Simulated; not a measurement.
The calculation's input:

```
crystal:
  periodic: [false, false, false]
  atoms:
    - { symbol: Si, position_ang: [0.0, 0.0, 0.0] }
    - { symbol: O, position_ang: [1.0382, 0.0, 1.5673] }
    - { symbol: Si, position_ang: [-0.2765, -0.4067, 2.5309] }
    - { symbol: H, position_ang: [-1.2008, -1.2403, 1.7677] }
    - { symbol: H, position_ang: [0.1876, -1.1432, 3.7029] }
    - { symbol: H, position_ang: [-0.9605, 0.8095, 2.9606] }
    - { symbol: H, position_ang: [1.629, 0.0, 0.3193] }
    - { symbol: H, position_ang: [-0.6877, 1.1914, -0.4862] }
    - { symbol: H, position_ang: [-0.6877, -1.1914, -0.4862] }
basis:
  gaussian: { orbitals: def2-SVP }
hamiltonian:
  xc: b3lyp
  dispersion: d4
relax:
  f_tol: 0.15
  max_steps: 25
  restrain:
    - { distance: [1, 6], at: 1.01, k: 30.0 }
    - { distance: [0, 1], at: 2.88, k: 30.0 }
    - { distance: [0, 6], at: 2.66, k: 30.0 }
output:
  orbitals: {}
```

Run with:

```sh
dft run input.yaml --threads 1 --pin off --max-ram 2048MiB --backend cpu --events-out ev --progress --plain --runs-dir out
```

The fields are those of the run's last geometry, not of the input's.

Not at a stationary point (largest force 1.2 eV/Å).

Computed with an electronic-structure code, RKS B3LYP-D4/def2-SVP.

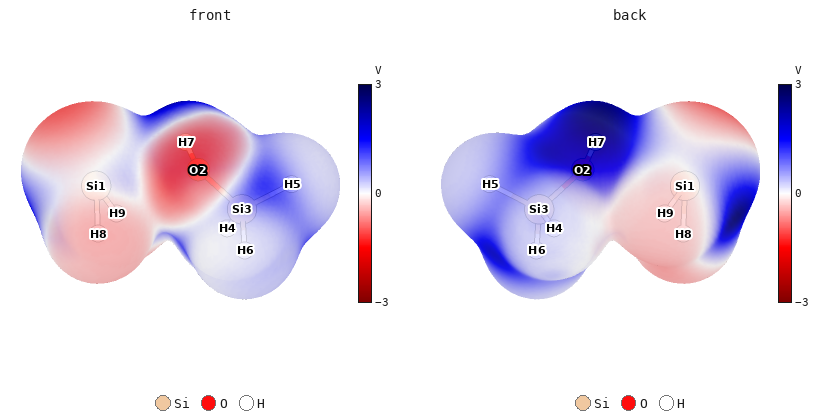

H2Si···H4OSi. The molecular electrostatic potential painted on the density surface at 0.002 e/bohr³, seen from the front and from behind; the colour scale runs from red (negative) to blue (positive).

> Which sites attract a positive test charge, and which a negative one?

A positive charge is drawn to the negative regions and a negative charge to the positive ones. The most negative region (about −1.1 V) lies over O2, the most positive (about +2.6 V) over Si1 and H7. O2 is a likely acceptor of a hydrogen bond.

Run time: the B3LYP-D4/def2-SVP relaxation behind this (9 atoms in its input) took 14 s (wall time) on one thread of AMD EPYC 9R45 (Zen 5), with a peak memory of 0.16 GiB. The host was shared, and the program was a development build.
